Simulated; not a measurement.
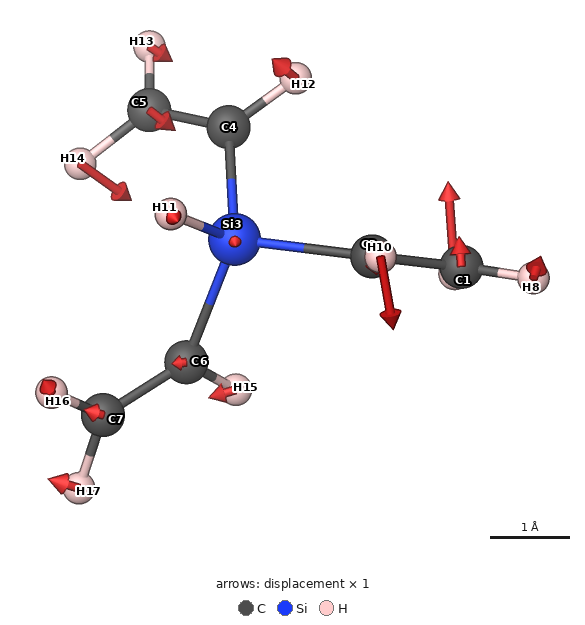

This is a relaxation of C$_{6}$H$_{10}$Si (coarse preliminary run). The starting structure is drawn; red arrows show the displacements, at their true length. The two geometries are superimposed by the best rigid fit.

Style: ball-and-stick. Shown at a tilt.

The start comes from a force field.

Method: RKS PBE-D4/def2-SVP. (force threshold 0.03 eV/Å; at most 200 steps)

> What happened in the run?

The atom that moves furthest after the best rigid fit is an H atom (1.21 Å). By element the largest moves are H 1.21 Å, C 0.47 Å, Si 0.15 Å. Among the contacts that change: C–Si 1.820 → 1.883 Å, C–H 1.041 → 1.104 Å, C–H 1.059 → 1.108 Å, C–C 1.392 → 1.349 Å. Among the angles between lasting bonds that change: Si–C–H 111.9° → 117.7°, C–Si–C 114.9° → 110.3°, H–C–H 120.6° → 116.0°. Among other motions, groups turn about C–Si by about 40°, C–Si by about 35°. After 13 accepted moves (15 points after the start) the energy has fallen by 11.6 kcal/mol. The largest force component goes from 2.8 to 0.019 eV/Å. The line search rejected the trial steps at points 9, 11 of the run, counted from 0. The forces were under the threshold at step 8 (counted from 0), but the run went on from there. Cost: 28 s on 4 threads of Arm Neoverse V2, on a shared host.
